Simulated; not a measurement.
# SrSc2: one candidate structure, part 3 of 3

Aim: relax SrSc2 from this start, CaC2 type (I4/mmm, No. 139), and see where it ends.

DFT PBE, scalar-relativistic, plane waves, PAW. Earlier steps stand in the parts before.

### 4 The relaxation

input.yaml reads:

```yaml
crystal:
  lattice:
    - [-1.8272452436, 1.8272452436, 7.2247073204]
    - [1.8272452436, -1.8272452436, 7.2247073204]
    - [1.8272452436, 1.8272452436, -7.2247073204]
  atoms:
    - { symbol: Sr, position: [0.0, 0.0, 0.0] }
    - { symbol: Sc, position: [0.6881711252, 0.6881711252, 0.0] }
    - { symbol: Sc, position: [0.3118288748, 0.3118288748, 0.0] }
basis:
  ecutwfc: 420
kpoints:
  mp_grid: { grid: [18, 18, 18] }
hamiltonian:
  xc: pbe
scf:
  occupations: { method: gaussian, width: 0.1 }
output:
  forces: true
  stress: true
  eigenvalues: true
relax:
  adjacent_minimum: "off"
  f_tol: 0.01
  max_steps: 80
  cell: { stress_tol: 0.05 }
```

Run with:

```bash
$ dft run input.yaml --threads 1 --pin off --max-ram 2560MiB --backend cpu --events-out ev --progress --plain --runs-dir out
```

Standard output:

```text
Warning: RAYON_NUM_THREADS=1 ignored (pool sized by the plan → 1); use --threads N
basis.fft_grid_basis auto: the FFT boxes are laid along the combinations [[1, 0, 1], [0, 1, 1], [0, 0, 1]] of the cell's own vectors, 3.654, 3.654 and 7.673 Å long. The dense box has 25×25×54 points. Along the cell's own vectors, as sized, it would have 54×54×54, 4.67 times as many. Of the 16 symmetry operations that the crystal satisfies within crystal.symmetry.tolerance (time reversal apart; of a slab, those that keep its plane) the dense box along the cell's own vectors carries 16, and the one as laid loses 12 of those. basis.fft_grid_basis: typed keeps the cell's own vectors: state it where this run's energies or levels are differenced outside the engine with another run's, or held beside a run that keeps those vectors.
Engine: dft, aarch64-unknown-linux-gnu
Pseudopotentials: kind: paw
Pseudopotential: Sr, paw, valence charge 10, recommended cutoff 420 eV (normal), Sr.paw
Pseudopotential: Sc, paw, valence charge 11, recommended cutoff 420 eV (normal), Sc.paw
Functional definition: PBE
  parameter kappa = 0.804
  parameter beta = 0.06672455060314922
  exchange = pbe_x(kappa = kappa, mu = beta*pi^2/3)
  correlation = pbe_c(beta = beta)
Crystal: 3 atoms, lattice volume = 96.488 Å³
Basis set: ecut = 420 eV, 1901 PW (Γ), FFT grids on a1+a3, a2+a3, a3, exchange–correlation on 50×50×108 points (8 copies of the dense FFT grid, shifted against one another)
Bands: 20, of which v1, the nominal top of the filled ones, is band 16 counted from 1 (15 counted from 0)
Symmetry: 16 space group operations
Space group: I4/mmm (ITA 139), of the structure as read, at distance tolerance 4.6e-5 Å
k-points: 480 of 5832
Non-local potential: Sr, projectors of the file, l = 0: 3, l = 1: 2, l = 2: 2
Non-local potential: Sc, projectors of the file, l = 0: 3, l = 1: 2, l = 2: 3, l = 3: 1
PAW form: soft (Blöchl's): semilocal exchange-correlation on the pseudo side does not see the compensation charge
PAW one-centre angular grid: Sr, 110 points (default); XC on 64 Gauss nodes
PAW one-centre angular grid: Sc, 590 points (default); XC on 64 Gauss nodes
Initial density: superposition of atomic densities (neutral atoms: chi_scale 0, normalization atom), corrected by the library's trained network
Initial wavefunctions: pseudopotential atomic-orbital guess
Functional: x = pbe(κ = 0.804, μ = 0.2195149727645171), c = pbe(β = 0.06672455060314922)
SCF iter   1: F=—  HF=-7815.116386 eV  |F-HF|=—  |Δ(HF+E_count)|=         —  Δρ=5.11e-3  dr2=1.38e-1  ethr=1.77e-3  ⟨swp⟩=6.3  Hψ=54250  notcnv=0
preconditioner: auto → Kerker (q_TF=auto, 2.270 Å⁻¹)  [metal: Δε(μ)=0.002 eV  Ē_g=1.930 eV  σ=0.100 eV  W_gap=0.01  n_scr=20 (ndim 8)  ℏωp=10.7 eV  f_vac=0.000  D(μ)=6.20/eV (n_scr^D=50)]
SCF iter   2: F=—  HF=-7815.107968 eV  |F-HF|=—  |Δ(HF+E_count)|=   8.42e-3  Δρ=2.14e-3  dr2=1.59e-2  ethr=4.30e-4  ⟨swp⟩=1.2  Hψ=13575  notcnv=0
SCF iter   3: F=—  HF=-7815.107045 eV  |F-HF|=—  |Δ(HF+E_count)|=   9.23e-4  Δρ=8.77e-4  dr2=1.34e-3  ethr=4.96e-5  ⟨swp⟩=1.6  Hψ=10034  notcnv=0
SCF iter   4: F=—  HF=-7815.106981 eV  |F-HF|=—  |Δ(HF+E_count)|=   6.44e-5  Δρ=2.59e-4  dr2=1.09e-4  ethr=4.19e-6  ⟨swp⟩=1.9  Hψ=10580  notcnv=0
SCF iter   5: F=—  HF=-7815.106972 eV  |F-HF|=—  |Δ(HF+E_count)|=   8.87e-6  Δρ=6.29e-5  dr2=6.69e-6  ethr=3.41e-7  ⟨swp⟩=2.5  Hψ=16097  notcnv=0
SCF iter   6: F=—  HF=-7815.106938 eV  |F-HF|=—  |Δ(HF+E_count)|=   3.36e-5  Δρ=1.43e-5  dr2=2.70e-7  ethr=2.09e-8  ⟨swp⟩=2.2  Hψ=15845  notcnv=0
SCF iter   7: F=-7815.106938 eV  HF=-7815.106938 eV  |F-HF|=1.58e-10  |Δ(HF+E_count)|=   1.08e-8  Δρ=3.72e-6  dr2=1.23e-8  ethr=3.13e-10  ⟨swp⟩=7.0  Hψ=48069  notcnv=0
SCF 1 converged in 7 iterations: F = -7815.106938 eV  dr2 = 1.23e-8
relax step   1: F+E_penalty+E_count = -7815.10693838 eV  Δ(F+E_penalty+E_count) = +0.000e0 eV  max|allowed force component| = 1.366e-3 eV/Å  Δτ_max = 0.0000 Å  P = +0.026 GPa  Ω = 96.488 Å³  (7 SCF iters, dr2 threshold 1.00e-7 eV, accepted)
Crystal: 3 atoms, lattice volume = 96.545 Å³
Initial density: handed on by an earlier stage of this run
Initial wavefunctions: those handed on with the density
iter 1 solved again at ethr=4.23e-8 eV; its pass at ethr=3.10e-3 eV (dr2=1.35e-5 eV) is discarded
SCF iter   1: F=—  HF=-7815.107005 eV  |F-HF|=—  |Δ(HF+E_count)|=         —  Δρ=5.20e-5  dr2=1.06e-5  ethr=4.23e-8  ⟨swp⟩=3.0  Hψ=65237  notcnv=0
preconditioner: auto → Kerker (q_TF=auto, 2.270 Å⁻¹)  [metal: Δε(μ)=0.001 eV  Ē_g=1.930 eV  σ=0.100 eV  W_gap=0.00  n_scr=20 (ndim 8)  ℏωp=10.7 eV  f_vac=0.000  D(μ)=6.68/eV (n_scr^D=64)]
SCF iter   2: F=—  HF=-7815.106972 eV  |F-HF|=—  |Δ(HF+E_count)|=   3.23e-5  Δρ=3.05e-5  dr2=2.31e-6  ethr=3.31e-8  ⟨swp⟩=1.0  Hψ=9614  notcnv=0
SCF iter   3: F=—  HF=-7815.106972 eV  |F-HF|=—  |Δ(HF+E_count)|=   1.79e-7  Δρ=8.87e-6  dr2=1.73e-7  ethr=7.23e-9  ⟨swp⟩=1.2  Hψ=9691  notcnv=0
iter 4 did not close the SCF: its close was put off for the readings that it lacked (scf_convergence_deferred on its scf_iter line)
SCF iter   4: F=-7815.106972 eV  HF=-7815.106972 eV  |F-HF|=3.02e-9  |Δ(HF+E_count)|=   1.28e-8  Δρ=2.53e-6  dr2=6.81e-9  ethr=5.42e-10  ⟨swp⟩=2.0  Hψ=10714  notcnv=0
iter 5 did not close the SCF: its close was put off for the readings that it lacked (scf_convergence_deferred on its scf_iter line)
SCF iter   5: F=-7815.106972 eV  HF=-7815.106972 eV  |F-HF|=2.38e-10  |Δ(HF+E_count)|=  8.28e-10  Δρ=8.06e-7  dr2=6.11e-10  ethr=2.13e-11  ⟨swp⟩=2.0  Hψ=16095  notcnv=0
SCF iter   6: F=-7815.106972 eV  HF=-7815.106972 eV  |F-HF|=4.82e-11  |Δ(HF+E_count)|=  6.91e-11  Δρ=2.15e-7  dr2=8.18e-11  ethr=1.91e-12  ⟨swp⟩=2.0  Hψ=33707  notcnv=0
SCF 2 converged in 6 iterations: F = -7815.106972 eV  dr2 = 8.18e-11
relax step   2: F+E_penalty+E_count = -7815.10697216 eV  Δ(F+E_penalty+E_count) = -3.378e-5 eV  max|allowed force component| = 5.368e-5 eV/Å  Δτ_max = 0.0003 Å  P = +0.007 GPa  Ω = 96.545 Å³  energy of the carried Pulay correction = -5.140e-6 eV  (6 SCF iters, dr2 threshold 1.43e-8 eV, accepted)
Crystal: 3 atoms, lattice volume = 96.628 Å³
iter 1 solved again at ethr=1.03e-6 eV; its pass at ethr=3.10e-3 eV (dr2=3.30e-4 eV) is discarded
SCF iter   1: F=—  HF=-7815.107117 eV  |F-HF|=—  |Δ(HF+E_count)|=         —  Δρ=2.49e-4  dr2=2.23e-4  ethr=1.03e-6  ⟨swp⟩=3.0  Hψ=65590  notcnv=0
preconditioner: auto → Kerker (q_TF=auto, 2.269 Å⁻¹)  [metal: Δε(μ)=0.000 eV  Ē_g=1.930 eV  σ=0.100 eV  W_gap=0.00  n_scr=20 (ndim 8)  ℏωp=10.7 eV  f_vac=0.000  D(μ)=6.69/eV (n_scr^D=64)]
SCF iter   2: F=—  HF=-7815.107105 eV  |F-HF|=—  |Δ(HF+E_count)|=   1.24e-5  Δρ=1.51e-4  dr2=5.26e-5  ethr=6.97e-7  ⟨swp⟩=1.0  Hψ=9622  notcnv=0
SCF iter   3: F=—  HF=-7815.107068 eV  |F-HF|=—  |Δ(HF+E_count)|=   3.61e-5  Δρ=4.09e-5  dr2=4.00e-6  ethr=1.64e-7  ⟨swp⟩=1.5  Hψ=9855  notcnv=0
SCF iter   4: F=—  HF=-7815.107068 eV  |F-HF|=—  |Δ(HF+E_count)|=   7.90e-9  Δρ=1.16e-5  dr2=1.45e-7  ethr=1.25e-8  ⟨swp⟩=2.0  Hψ=10671  notcnv=0
SCF iter   5: F=—  HF=-7815.107068 eV  |F-HF|=—  |Δ(HF+E_count)|=   1.81e-8  Δρ=4.04e-6  dr2=1.59e-8  ethr=4.54e-10  ⟨swp⟩=2.0  Hψ=16405  notcnv=0
SCF iter   6: F=-7815.107068 eV  HF=-7815.107068 eV  |F-HF|=8.35e-10  |Δ(HF+E_count)|=   1.98e-9  Δρ=1.05e-6  dr2=1.60e-9  ethr=2.06e-11  ⟨swp⟩=5.1  Hψ=36286  notcnv=0
SCF 3 converged in 6 iterations: F = -7815.107068 eV  dr2 = 1.60e-9
relax step   3: F+E_penalty+E_count = -7815.10706845 eV  Δ(F+E_penalty+E_count) = -9.630e-5 eV  max|allowed force component| = 1.613e-3 eV/Å  Δτ_max = 0.0013 Å  P = -0.020 GPa  Ω = 96.628 Å³  energy of the carried Pulay correction = -1.367e-5 eV  (6 SCF iters, dr2 threshold 6.60e-9 eV, accepted)
Initial wavefunctions: pseudopotential atomic-orbital guess (no wavefunctions were taken with the density)
iter 1 solved again at ethr=4.06e-6 eV; its pass at ethr=3.10e-3 eV (dr2=1.30e-3 eV) is discarded
SCF iter   1: F=—  HF=-7815.107114 eV  |F-HF|=—  |Δ(HF+E_count)|=         —  Δρ=8.27e-6  dr2=2.18e-8  ethr=4.06e-6  ⟨swp⟩=3.0  Hψ=75564  notcnv=0
eigensolver tolerance schedule: the retry pair's looser diagonalisation over-reported the residual by 59539.52 of it (diagonalisation noise at an unbounded share of the residual, at the tolerance the schedule requests for it); recorded, not acted on — ethr = c·dr2/N_el stays at c = 1.0e-1
preconditioner: auto → Kerker (q_TF=auto, 2.269 Å⁻¹)  [metal: Δε(μ)=0.001 eV  Ē_g=1.931 eV  σ=0.100 eV  W_gap=0.01  n_scr=20 (ndim 8)  ℏωp=10.7 eV  f_vac=0.000  D(μ)=6.68/eV (n_scr^D=64)]
SCF iter   2: F=—  HF=-7815.107082 eV  |F-HF|=—  |Δ(HF+E_count)|=   3.14e-5  Δρ=4.57e-6  dr2=1.25e-8  ethr=6.81e-11  ⟨swp⟩=4.0  Hψ=29853  notcnv=0
SCF iter   3: F=—  HF=-7815.107082 eV  |F-HF|=—  |Δ(HF+E_count)|=   3.73e-9  Δρ=3.12e-6  dr2=3.96e-9  ethr=3.90e-11  ⟨swp⟩=1.0  Hψ=9600  notcnv=0
SCF iter   4: F=—  HF=-7815.107082 eV  |F-HF|=—  |Δ(HF+E_count)|=   5.59e-9  Δρ=4.47e-7  dr2=2.11e-10  ethr=1.24e-11  ⟨swp⟩=2.0  Hψ=14518  notcnv=0
SCF iter   5: F=—  HF=-7815.107082 eV  |F-HF|=—  |Δ(HF+E_count)|=  1.46e-11  Δρ=2.91e-7  dr2=6.33e-11  ethr=1.00e-12  ⟨swp⟩=1.5  Hψ=10003  notcnv=0
SCF iter   6: F=-7815.107082 eV  HF=-7815.107082 eV  |F-HF|=1.00e-11  |Δ(HF+E_count)|=  7.28e-12  Δρ=1.57e-7  dr2=1.45e-11  ethr=1.00e-12  ⟨swp⟩=6.2  Hψ=44384  notcnv=0
SCF 4 converged in 6 iterations: F = -7815.107082 eV  dr2 = 1.45e-11
relax step   4: F+E_penalty+E_count = -7815.10708217 eV  Δ(F+E_penalty+E_count) = -1.372e-5 eV  max|allowed force component| = 1.599e-3 eV/Å  Δτ_max = 0.0000 Å  P = -0.020 GPa  Ω = 96.628 Å³  stress off target by 2.43e-2 GPa  SCF on the basis re-selected at this cell (its energy is not comparable with the rows above)  (6 SCF iters)
basis re-selected at this cell: Δ(F+E_penalty+E_count) = -1.372e-5 eV, ΔP = -0.000 GPa vs the last step (what re-selecting the basis moved, of the pressure what is left beyond the Pulay correction that the steps carried, after the strain that the cell walked since its last selection, with what the two solves' SCF thresholds leave and, on support functions, any second-order correction that the steps lacked; it is no measure of the basis error at this ecutwfc). This SCF's stress stands 2.43e-2 GPa from its target on what of the cell is left free (relax.cell.stress_tol is 5.00e-2 GPa) and its largest allowed force component is 1.60e-3 eV/Å (relax.f_tol is 1.00e-2 eV/Å): within both
SCF converged after 6 iterations
Free energy (F): -7815.107082 eV
Harris-Foulkes:  -7815.107082 eV  (|F-HF|=1.00e-11)
Internal energy: -7815.073688 eV  (E = F + TS)
E sigma→0 (E₀):  -7815.090385 eV
Entropy (-TS):   -0.033394 eV (-11.131 meV/atom)
Fermi energy:    7.635075 eV
--- Per-component energies (eV) ---
  E_band       = -481.952686
  E_kinetic    = 762.335895
  E_local      = -2645.333487  (includes V_loc(G=0)·N_el)
  E_nonlocal   = 369.813390
  E_hartree    = 860.408387
  E_xc         = -379.361177
  E_vxc        = -416.838585  (∫ρ·V_xc dr)
  E_paw        = -4605.674820  (= ΣΔE_a)
  E_vpaw       = -272.746559  (= ΣTr[D̂ρ^β])
  E_aug_tail   = 0.000018  (compensation charges beyond the density's cutoff)
  E_ewald      = -2177.261895
  E_smearing   = -0.033394  (= −TS)
  E_closure    = 0.000000  (closes the sum)
  Σ components = -7815.107082   (vs F -7815.107082, Δ=0.00e0)
--- Forces (eV/Å), atoms counted from 1 ---
  atom   1  Sr     0.00000000     0.00000000     0.00000000
  atom   2  Sc     0.00000000     0.00000000    -0.00159896
  atom   3  Sc     0.00000000     0.00000000     0.00159896
  max |Σ_I F_I| component: 8.67e-18 eV/Å
--- Stress (GPa, compression-positive) ---
       -0.024328       0.000000       0.000000
        0.000000      -0.024328       0.000000
        0.000000      -0.000000      -0.012309
  P = ⅓ Tr σ = -0.0203 GPa (-0.203 kbar)
--- Band table (eV; the first three rows and the last of 480) ---
  k-point 0: bands = ["-42.1108", "-42.0510", "-28.1014", "-20.8239", "-20.7133", "-20.7133", "-20.6810", "-20.5649", "-20.5649", "-10.1123", "-9.9464", "-9.9464", "3.1239", "5.8573", "6.0900", "7.2064", "8.4351", "8.4641", "9.0641", "9.0641"]
  k-point 1: bands = ["-42.1096", "-42.0516", "-28.0992", "-20.8239", "-20.7249", "-20.7161", "-20.6676", "-20.5698", "-20.5658", "-10.1086", "-9.9614", "-9.9594", "3.2113", "5.9417", "6.1353", "7.2217", "8.4061", "8.4647", "9.0297", "9.0885"]
  k-point 2: bands = ["-42.1062", "-42.0534", "-28.0928", "-20.8239", "-20.7414", "-20.7242", "-20.6459", "-20.5838", "-20.5684", "-10.0981", "-10.0038", "-9.9965", "3.4679", "6.1827", "6.2665", "7.2675", "8.3243", "8.4636", "8.9266", "9.1009"]
  k-point 479: bands = ["-42.1107", "-42.0510", "-28.1014", "-20.8241", "-20.7133", "-20.7133", "-20.6806", "-20.5649", "-20.5649", "-10.1138", "-9.9464", "-9.9464", "3.7645", "4.2859", "6.6716", "7.0945", "9.0369", "9.1180", "9.1180", "9.1681"]
--- Relaxed structure (3 steps of the walk, 3 accepted, 1 SCFs on fresh bases) ---
  F+E_penalty+E_count = -7815.10708217 eV   max|allowed force component| = 1.599e-3 eV/Å   (the final SCF, on the basis selected at the relaxed cell)
  cell:  # Å, volume = 96.6282 Å³
    - [-1.8233909807116508, 1.8233909807116508, 7.265814984393378]
    - [1.8233909807116508, -1.8233909807116508, 7.265814984393378]
    - [1.8233909807116508, 1.8233909807116508, -7.265814984393378]
  atoms:
    - { symbol: Sr, position: [7.503433180082621e-21, 7.503433180082628e-21, -1.0704762300623486e-35] }
    - { symbol: Sc, position: [0.6880560029510393, 0.6880560029510393, -2.9497050317569194e-35] }
    - { symbol: Sc, position: [0.3119439970489604, 0.3119439970489604, -3.2587511870101704e-35] }
```

Run time: 3.4 min. Hardware: 1 thread of Arm Neoverse V1, shared host; peak memory 0.95 GiB.

Step by step:

| step | energy from step 1 (eV/cell) | largest force component (eV/Å) | pressure (GPa) | volume (Å³) |
| --- | --- | --- | --- | --- |
| 1 | 0.0000 | 0.0014 | 0.03 | 96.49 |
| 2 | 0.0000 | 0.0001 | 0.01 | 96.54 |
| 3 | -0.0001 | 0.0016 | -0.02 | 96.63 |
| 4 | -0.0001 | 0.0016 | -0.02 | 96.63 |

Step 1 is the start. Step 4 repeats the geometry before it on a plane-wave basis chosen anew for that cell, so its energy need not be comparable with the rows above.

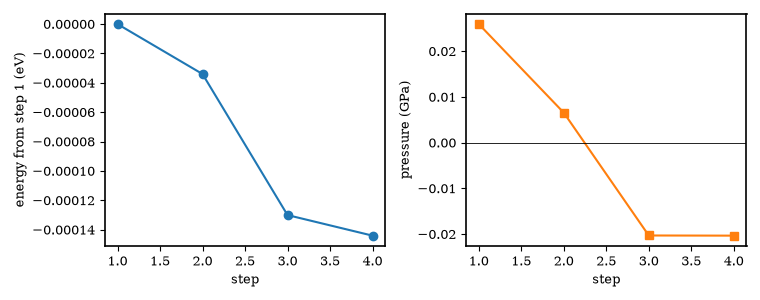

Energy and pressure along the relaxation.

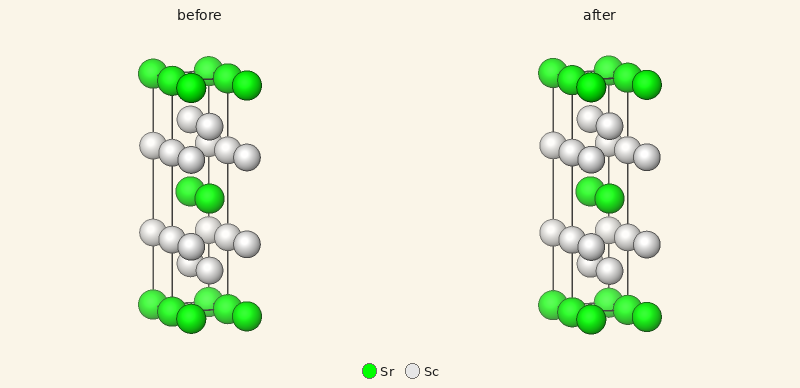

The structure before (left) and after (right) the relaxation, drawn at the same scale. The change is too small to see at this scale.

Lengths and angles in the start's conventional setting:

|  | before | after | change |
| --- | --- | --- | --- |
| a (Å) | 3.654 | 3.647 | -0.2 % |
| b (Å) | 3.654 | 3.647 | -0.2 % |
| c (Å) | 14.449 | 14.532 | +0.6 % |
| volume (Å³/atom) | 32.16 | 32.21 | +0.1 % |
| shortest distance (Å) | 3.142 | 3.145 | +0.1 % |
| space group (0.01 Å) | I4/mmm | I4/mmm | same |

Forces and stress were held to the start's 16 operations: a distortion of lower symmetry was not tested.

### 5 Results

What follows sums up all 3 parts. Changes of volume or cell count from the first structure of part 1.

Formation energies count from the elements, computed with the same settings in runs not shown here.

```
                          quantity                                                                       value
               cell (conventional)  a = 3.647 Å, b = 3.647 Å, c = 14.532 Å, α = 90.00°, β = 90.00°, γ = 90.00°
                       space group                                                            I4/mmm (No. 139)
                            volume                                                               32.21 Å³/atom
                   gap on the mesh                                                                none (metal)
formation energy from the elements                                                              +0.251 eV/atom
```

What this shows: The space group stayed I4/mmm, and from the first guess the volume went from 25.00 to 32.21 Å³/atom. The formation energy of +0.25 eV/atom is positive, so the elements lie lower than this structure; another structure of the compound can lie lower. Where forces pass 15 eV/Å atoms stand far too close, the PAW spheres overlap strongly and those numbers are rough.
